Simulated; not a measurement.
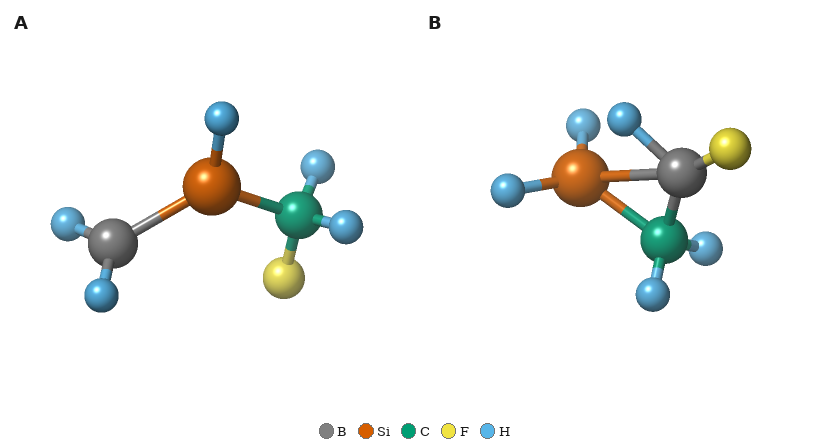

2 stationary structures of one formula. The species has charge +1 and is a spin singlet. Geometries: PBE0-D4/def2-TZVP. Electronic energies: RHF-CCSD(T) (frozen core)/def2-TZVPP, without zero-point energy. No frequency run is at hand to confirm each as a minimum. Each is one conformer, not always the lowest.

Which structure is the most stable?

Answer. B is lowest; A lies 69.8 kcal/mol above it.

Run times: of two timed runs behind this (CCSD(T)/def2-TZVPP), the shorter took 3 min of wall time and the longer 3.1 min, on 2 threads of AMD EPYC 7571. Shared hosts; development build.
